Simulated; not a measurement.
**C on a two-dimensional sheet of NbSeS of the 1H type: a line through a two-coordinate scan**

One line of a two-coordinate grid on C on a two-dimensional sheet of NbSeS of the 1H type (3 atoms of substrate and one adsorbate in a 1 × 1 cell): height of C4 above the plane of S2 is varied, at position of C4 along the long diagonal of the hexagonal surface cell, from above S2 = 0.65 Å.

Method: DFT PBE+D3(BJ), scalar-relativistic, plane waves, PAW.

29 further runs of the same task are left out: 29 set aside as unsound or not needed.

## Step 1: Starting point

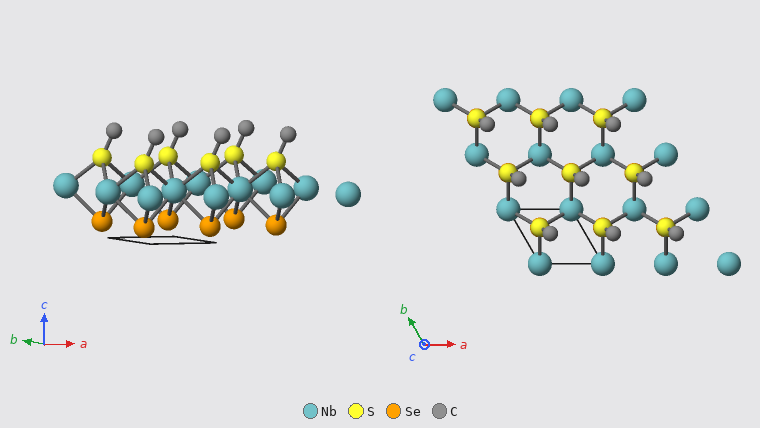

The starting structure, seen from the side (left, normal up) and from above (right) (niobium teal, sulfur yellow, selenium orange, carbon grey; 3×3 surface cells (two deep in side views), with atoms on the cell's edges repeated; the outline under the slab is one cell, and the vacuum is left out).

As a file:

```cif
data_structure
_symmetry_space_group_name_H-M 'Cm'
_symmetry_Int_Tables_number 8
_cell_length_a 5.8498
_cell_length_b 3.3774
_cell_length_c 20.2427
_cell_angle_alpha 90.000
_cell_angle_beta 90.000
_cell_angle_gamma 90.000
_cell_volume 399.93
loop_
_atom_site_label
_atom_site_type_symbol
_atom_site_symmetry_multiplicity
_atom_site_Wyckoff_symbol
_atom_site_fract_x
_atom_site_fract_y
_atom_site_fract_z
_atom_site_occupancy
Nb1 Nb 2 a 0.00000 0.00000 0.28331 1
S1 S 2 a 0.83333 0.50000 0.35779 1
Se1 Se 2 a 0.83333 0.50000 0.19760 1
C1 C 2 a 0.94444 0.50000 0.42695 1
```

This is the geometry of the first run shown, built on a cell relaxed beforehand with the same method.

## Step 2: Plan of the line

Atoms count from 1 in the order of the input.

C is moved along a line over the surface and along the normal, above a rigid substrate.

- position of C4 along the long diagonal of the hexagonal surface cell, from above S2: 9 values from 0.00 to 5.20 Å, periodic
- height of C4 above the plane of S2: 8 values from −0.30 to 3.57 Å

Nothing else is relaxed. Points are written as (first, second).

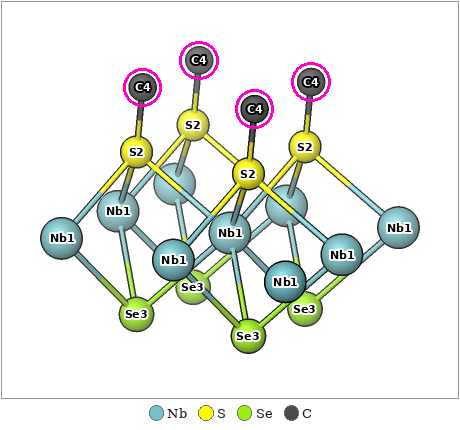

The geometry at (0.65 Å, 1.40 Å). Rings mark the moved atoms.

## Step 3: Point (0.65 Å, 1.40 Å)

A dipole layer in the vacuum cancels the field that periodic copies would set up if the slab's two faces differ.

Contents of input.yaml:

```yaml
crystal:
  lattice:
    - [3.3773692121, 0.0, 0.0]
    - [-1.688684606, 2.9248875357, 0.0]
    - [0.0, 0.0, 20.2427109261]
  atoms:
    - { symbol: Nb, position: [0.0, 0.0, 0.2833078999] }
    - { symbol: S, position: [0.3333333333, 0.6666666667, 0.3577935264] }
    - { symbol: Se, position: [0.3333333333, 0.6666666667, 0.1976019919] }
    - { symbol: C, position: [0.4444444444, 0.5555555556, 0.4269542236], spin: 2.0 }
basis:
  ecutwfc: 420
kpoints:
  mp_grid: { grid: [9, 9, 1] }
hamiltonian:
  xc: pbe
  dispersion: d3bj
scf:
  occupations: { method: gaussian, width: 0.1 }
output:
  forces: true
  eigenvalues: true
  populations: true
magnetization:
  spin_polarized: true
efield:
  axis: 3
  dipole_correction: true
  ramp_width: 0.04
```

Launch:

```sh
dft run input.yaml --threads 1 --pin off --max-ram 3072MiB --backend cpu --events-out ev --progress --plain --runs-dir out
```

Log, cut to the lines that bear on the results:

```text
Warning: RAYON_NUM_THREADS=1 ignored (pool sized by the plan → 1); use --threads N
[...]
Pseudopotentials: kind: paw
Pseudopotential: Nb, paw, valence charge 13, recommended cutoff 420 eV (normal), Nb.paw
Pseudopotential: S, paw, valence charge 6, recommended cutoff 420 eV (normal), S.paw
Pseudopotential: Se, paw, valence charge 16, recommended cutoff 420 eV (normal), Se.paw
Pseudopotential: C, paw, valence charge 4, recommended cutoff 420 eV (normal), C.paw
Functional definition: PBE
[...]
Crystal: 4 atoms, lattice volume = 199.966 Å³
Basis set: ecut = 420 eV, 3919 PW (Γ), exchange–correlation on 48×48×288 points (8 copies of the dense FFT grid, shifted against one another)
Bands: 25, of which v1, the nominal top of the filled ones, is band 20 counted from 1 (19 counted from 0)
Symmetry: 2 space group operations
k-points: 25 of 81 (time reversal used)
[...]
Starting moments: Σ|m| = 2 μB on 1 of 4 sites
[...]
SCF iter   1: F=—  HF=-11172.169928 eV  |F-HF|=—  |Δ(HF+E_count)|=         —  Δρ=2.95e-2 (↑1.99e-2 ↓2.95e-2)  dr2=4.80e0  dr2_m=4.28e-1  M=0.981 μB ∫|m|=1.030 μB  β_m=0.59  ethr=3.10e-3  p=-0.000 e·Å  D=-8.14e-6 V/Å  ΔV_dip=0.00 eV  dr2_dipole=1.20e-2  V_vac-E_F(+/−)=5.26/5.26 eV  [...]
spin=Collinear: LDOS preconditioning applied to the charge; magnetization (m = ρ↑ − ρ↓) channel mixes plain (no charge-response kernel on spin).
[...]
SCF converged after 13 iterations
Magnetization: 0.9964 μB (19.9982 up, 19.0018 down)
Absolute magnetization: 1.0475 μB (∫|ρ↑−ρ↓|, with the PAW one-centre terms)
Spin contamination: 0.0173 ħ² per cell (⟨S²⟩ above its minimum at these occupations)
Per-site moments (μB) at R_I (Å): [(0.18146681166175216, 1.016763660955334), (0.004035547167742596, 0.6367038069647789), (0.010145106907893985, 1.076629324711468), (0.28451332946074476, 0.6367038069647789)]
Free energy (F): -11172.744470 eV
[...]
E sigma→0 (E₀):  -11172.739919 eV
Entropy (-TS):   -0.009102 eV (-2.275 meV/atom)
Fermi energy:    -0.233270 eV
Dipole field:    D = -0.099421 V/Å  (p = -0.109868 e·Å, saw-weighted, corrected)
Work function:   Φ+ = 6.9621 eV   Φ− = 4.9496 eV
Levels:          The Fermi level and band energies are counted from a zero that moves with the ramp; work functions are not
[...]
--- Forces (eV/Å), atoms counted from 1 ---
  atom   1  Nb     0.47751620    -0.27569411    -0.66799742
  atom   2  S     -1.92884114     1.11361695    -3.61546985
  atom   3  Se    -0.07910020     0.04566852     0.12916179
  atom   4  C      1.53043165    -0.88359513     4.15430610
[...]
--- Band table (eV; the first three rows and the last of 50) ---
[... band rows left out ...]
[...]
--- Löwdin populations: 4 sites ---
  site symbol       q [e]    m [muB]
     0     Nb     12.8766     0.2693
     1      S      5.4447    -0.0415
     2     Se     16.0451     0.0230
     3      C      4.3113     0.6887
  spilling = 0.008265 (of n_electrons = 39.000000)
```

Wall time 27 s (1 thread of Intel Xeon Platinum 8488C (Sapphire Rapids), shared host); peak memory 0.59 GiB.

From the log: work function 6.96 eV (top face), 4.95 eV (bottom face); dipole along +c -0.110 e·Å per cell.

## Step 4: Point (0.65 Å, 1.97 Å)

input.yaml: that of step 3 with these lines changed.

```diff
@@ -9,3 +9,3 @@
     - { symbol: Se, position: [0.3333333333, 0.6666666667, 0.1976019919] }
-    - { symbol: C, position: [0.4444444444, 0.5555555556, 0.4269542236], spin: 2.0 }
+    - { symbol: C, position: [0.4444444444, 0.5555555556, 0.4551125074], spin: 2.0 }
 basis:
```

Launch:

```sh
dft run input.yaml --threads 1 --pin off --max-ram 3072MiB --backend cpu --events-out ev --progress --plain --runs-dir out
```

Log, cut to the lines that bear on the results:

```text
Warning: RAYON_NUM_THREADS=1 ignored (pool sized by the plan → 1); use --threads N
[...]
[... 6 set-up lines as earlier in the session ...]
[...]
Crystal: 4 atoms, lattice volume = 199.966 Å³
Basis set: ecut = 420 eV, 3919 PW (Γ), exchange–correlation on 48×48×288 points (8 copies of the dense FFT grid, shifted against one another)
Bands: 25, of which v1, the nominal top of the filled ones, is band 20 counted from 1 (19 counted from 0)
[... 1 set-up line as earlier in the session ...]
k-points: 25 of 81 (time reversal used)
[...]
Free energy (F): -11172.418928 eV
[...]
E sigma→0 (E₀):  -11172.413320 eV
Entropy (-TS):   -0.011216 eV (-2.804 meV/atom)
Fermi energy:    -0.216310 eV
Dipole field:    D = -0.033364 V/Å  (p = -0.036870 e·Å, saw-weighted, corrected)
Work function:   Φ+ = 6.1298 eV   Φ− = 5.4544 eV
Levels:          The Fermi level and band energies are counted from a zero that moves with the ramp; work functions are not
[...]
--- Forces (eV/Å), atoms counted from 1 ---
  atom   1  Nb     0.16025145    -0.09252122    -0.18852078
  atom   2  S      0.72614060    -0.41923747     2.20304630
  atom   3  Se    -0.04242304     0.02449295     0.12917046
  atom   4  C     -0.84397490     0.48726913    -2.14370248
[...]
--- Band table (eV; the first three rows and the last of 50) ---
[... band rows left out ...]
[...]
--- Löwdin populations: 4 sites ---
  site symbol       q [e]    m [muB]
     0     Nb     12.7709    -0.0176
     1      S      5.8264    -0.0218
     2     Se     16.0606    -0.0045
     3      C      4.1318     0.9008
  spilling = 0.005392 (of n_electrons = 39.000000)
```

Wall time 35 s (1 thread of Intel Xeon Platinum 8488C (Sapphire Rapids), shared host); peak memory 0.6 GiB.

This gives work function 6.13 eV (top face), 5.45 eV (bottom face); dipole along +c -0.037 e·Å per cell.

## Step 5: The run at (0.65 Å, 2.37 Å)

input.yaml: that of step 4 with these lines changed.

```diff
@@ -9,3 +9,3 @@
     - { symbol: Se, position: [0.3333333333, 0.6666666667, 0.1976019919] }
-    - { symbol: C, position: [0.4444444444, 0.5555555556, 0.4551125074], spin: 2.0 }
+    - { symbol: C, position: [0.4444444444, 0.5555555556, 0.4748727066], spin: 2.0 }
 basis:
```

Launch:

```sh
dft run input.yaml --threads 1 --pin off --max-ram 3072MiB --backend cpu --events-out ev --progress --plain --runs-dir out
```

Log, cut to the lines that bear on the results:

```text
Warning: RAYON_NUM_THREADS=1 ignored (pool sized by the plan → 1); use --threads N
[...]
[... 6 set-up lines as earlier in the session ...]
[...]
Crystal: 4 atoms, lattice volume = 199.966 Å³
Basis set: ecut = 420 eV, 3919 PW (Γ), exchange–correlation on 48×48×288 points (8 copies of the dense FFT grid, shifted against one another)
Bands: 25, of which v1, the nominal top of the filled ones, is band 20 counted from 1 (19 counted from 0)
[... 1 set-up line as earlier in the session ...]
k-points: 25 of 81 (time reversal used)
[...]
Free energy (F): -11171.659014 eV
[...]
E sigma→0 (E₀):  -11171.651481 eV
Entropy (-TS):   -0.015066 eV (-3.767 meV/atom)
Fermi energy:    -0.130793 eV
Dipole field:    D = -0.006521 V/Å  (p = -0.007207 e·Å, saw-weighted, corrected)
Work function:   Φ+ = 5.6669 eV   Φ− = 5.5349 eV
Levels:          The Fermi level and band energies are counted from a zero that moves with the ramp; work functions are not
[...]
--- Forces (eV/Å), atoms counted from 1 ---
  atom   1  Nb    -0.04429712     0.02557495    -0.00307935
  atom   2  S      0.47752322    -0.27569816     1.39471369
  atom   3  Se     0.01460932    -0.00843469     0.17275895
  atom   4  C     -0.44783673     0.25855865    -1.56445205
[...]
--- Band table (eV; the first three rows and the last of 50) ---
[... band rows left out ...]
[...]
--- Löwdin populations: 4 sites ---
  site symbol       q [e]    m [muB]
     0     Nb     12.7130     0.0224
     1      S      5.9716    -0.0665
     2     Se     16.0718     0.0109
     3      C      4.0614     1.5377
  spilling = 0.004670 (of n_electrons = 39.000000)
```

Wall time 25 s (1 thread of Intel Xeon Platinum 8488C (Sapphire Rapids), shared host); peak memory 0.6 GiB.

From the log: work function 5.67 eV (top face), 5.53 eV (bottom face); dipole along +c -0.007 e·Å per cell.

## Step 6: The run at (0.65 Å, 2.87 Å)

input.yaml: that of step 5 with these lines changed.

```diff
@@ -9,3 +9,3 @@
     - { symbol: Se, position: [0.3333333333, 0.6666666667, 0.1976019919] }
-    - { symbol: C, position: [0.4444444444, 0.5555555556, 0.4748727066], spin: 2.0 }
+    - { symbol: C, position: [0.4444444444, 0.5555555556, 0.4995729556], spin: 2.0 }
 basis:
```

Launch:

```sh
dft run input.yaml --threads 1 --pin off --max-ram 3072MiB --backend cpu --events-out ev --progress --plain --runs-dir out
```

Log, cut to the lines that bear on the results:

```text
Warning: RAYON_NUM_THREADS=1 ignored (pool sized by the plan → 1); use --threads N
[...]
[... 6 set-up lines as earlier in the session ...]
[...]
Crystal: 4 atoms, lattice volume = 199.966 Å³
Basis set: ecut = 420 eV, 3919 PW (Γ), exchange–correlation on 48×48×288 points (8 copies of the dense FFT grid, shifted against one another)
Bands: 25, of which v1, the nominal top of the filled ones, is band 20 counted from 1 (19 counted from 0)
[... 1 set-up line as earlier in the session ...]
k-points: 25 of 81 (time reversal used)
[...]
Free energy (F): -11171.112396 eV
[...]
E sigma→0 (E₀):  -11171.101235 eV
Entropy (-TS):   -0.022324 eV (-5.581 meV/atom)
Fermi energy:    -0.202669 eV
Dipole field:    D = -0.010626 V/Å  (p = -0.011742 e·Å, saw-weighted, corrected)
Work function:   Φ+ = 5.7933 eV   Φ− = 5.5782 eV
Levels:          The Fermi level and band energies are counted from a zero that moves with the ramp; work functions are not
[...]
--- Forces (eV/Å), atoms counted from 1 ---
  atom   1  Nb    -0.03127523     0.01805676     0.24845602
  atom   2  S      0.09674136    -0.05585365     0.31921299
  atom   3  Se     0.02495260    -0.01440639    -0.03552682
  atom   4  C     -0.09041946     0.05220370    -0.53213781
[...]
--- Band table (eV; the first three rows and the last of 50) ---
[... band rows left out ...]
[...]
--- Löwdin populations: 4 sites ---
  site symbol       q [e]    m [muB]
     0     Nb     12.6510    -0.1861
     1      S      6.0608    -0.0998
     2     Se     16.0840     0.0151
     3      C      4.0274     1.8832
  spilling = 0.004531 (of n_electrons = 39.000000)
```

Run time: 28 s. Hardware: 1 thread of Intel Xeon Platinum 8488C (Sapphire Rapids), shared host; peak memory 0.6 GiB.

From the log: work function 5.79 eV (top face), 5.58 eV (bottom face); dipole along +c -0.012 e·Å per cell.

## Step 7: Grid point (0.65 Å, 3.57 Å)

input.yaml: that of step 6 with these lines changed.

```diff
@@ -9,3 +9,3 @@
     - { symbol: Se, position: [0.3333333333, 0.6666666667, 0.1976019919] }
-    - { symbol: C, position: [0.4444444444, 0.5555555556, 0.4995729556], spin: 2.0 }
+    - { symbol: C, position: [0.4444444444, 0.5555555556, 0.5341533041], spin: 2.0 }
 basis:
```

Launch:

```sh
dft run input.yaml --threads 1 --pin off --max-ram 3072MiB --backend cpu --events-out ev --progress --plain --runs-dir out
```

Log, cut to the lines that bear on the results:

```text
Warning: RAYON_NUM_THREADS=1 ignored (pool sized by the plan → 1); use --threads N
[...]
[... 6 set-up lines as earlier in the session ...]
[...]
Crystal: 4 atoms, lattice volume = 199.966 Å³
Basis set: ecut = 420 eV, 3919 PW (Γ), exchange–correlation on 48×48×288 points (8 copies of the dense FFT grid, shifted against one another)
Bands: 25, of which v1, the nominal top of the filled ones, is band 20 counted from 1 (19 counted from 0)
[... 1 set-up line as earlier in the session ...]
k-points: 25 of 81 (time reversal used)
[...]
Free energy (F): -11170.955349 eV
[...]
E sigma→0 (E₀):  -11170.945910 eV
Entropy (-TS):   -0.018878 eV (-4.719 meV/atom)
Fermi energy:    -0.373549 eV
Dipole field:    D = -0.030157 V/Å  (p = -0.033326 e·Å, saw-weighted, corrected)
Work function:   Φ+ = 6.2087 eV   Φ− = 5.5982 eV
Levels:          The Fermi level and band energies are counted from a zero that moves with the ramp; work functions are not
[...]
--- Forces (eV/Å), atoms counted from 1 ---
  atom   1  Nb     0.00953772    -0.00550660     0.09116825
  atom   2  S     -0.01364304     0.00787681     0.02100230
  atom   3  Se     0.00299835    -0.00173110    -0.01595588
  atom   4  C      0.00110828    -0.00063987    -0.09619120
[...]
--- Band table (eV; the first three rows and the last of 50) ---
[... band rows left out ...]
[...]
--- Löwdin populations: 4 sites ---
  site symbol       q [e]    m [muB]
     0     Nb     12.6227    -0.0645
     1      S      6.0980    -0.0193
     2     Se     16.0885     0.0039
     3      C      4.0125     1.9945
  spilling = 0.004571 (of n_electrons = 39.000000)
```

Run time: 23 s. Hardware: 1 thread of Intel Xeon Platinum 8488C (Sapphire Rapids), shared host; peak memory 0.6 GiB.

This gives work function 6.21 eV (top face), 5.60 eV (bottom face); dipole along +c -0.033 e·Å per cell.

## Step 8: The line in numbers

| height of C4 above the plane of S2 (Å) | step | energy (eV) | slope (eV per Å) | magnetic moment (μB per cell) | work function of the top face (eV) | dipole moment (e·Å) |
| --- | --- | --- | --- | --- | --- | --- |
| 1.40 | 3 | 0.00 | −4.2 | 1.00 | 6.96 | −0.110 |
| 1.97 | 4 | 0.33 | 2.1 | 0.87 | 6.13 | −0.037 |
| 2.37 | 5 | 1.09 | 1.6 | 1.51 | 5.67 | −0.007 |
| 2.87 | 6 | 1.63 | 0.5 | 1.61 | 5.79 | −0.012 |
| 3.57 | 7 | 1.79 | 0.1 | 1.91 | 6.21 | −0.033 |

Energies count from the lowest point of the line. Slopes come from the forces (and the stress, where the cell changes), not from differences of energies.

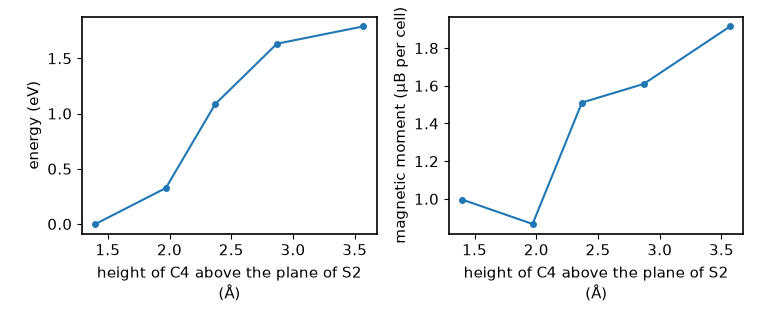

Energy and magnetic moment along the line.

**Reading.** The lowest point computed is at the end of the line, 1.40 Å, but the slope there points inward, so the minimum lies between it and the next point. The highest point computed, at 3.57 Å, lies 1.79 eV above the lowest. This is one cut through a surface in two coordinates; the map's lowest point lies off it. Between some neighbouring points the energy changes steeply, from close contacts of the rigid frames or a change of state; the map doesn't tell which. The host is rigid and the atom is kept to this plane, so wells and barriers of the map are not those of diffusion. The gap on the mesh closes on part of the grid.
